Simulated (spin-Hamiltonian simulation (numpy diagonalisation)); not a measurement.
# Cd⁺: resonance fields against angle

Each point is a computed resonance of Cd⁺ (an ion with a single 5s electron) at 34 GHz for one direction of the field in the zx plane. Spin S = 1/2; g = 1.9858, 1.9882 and 1.9892 along x, y and z. Nuclei are left out.

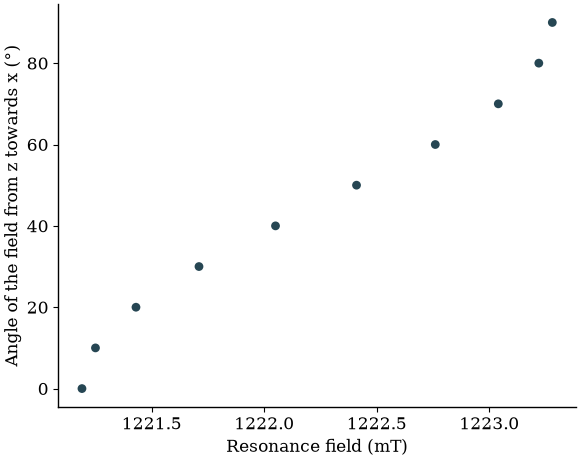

A spin 1/2 has one line at each angle. It sits at 1221.2 mT with the field along z and at 1223.3 mT along x, which gives g = 1.989 and 1.986 by hν = g μ_B B. In between g follows g² = gz² cos²θ + gx² sin²θ.
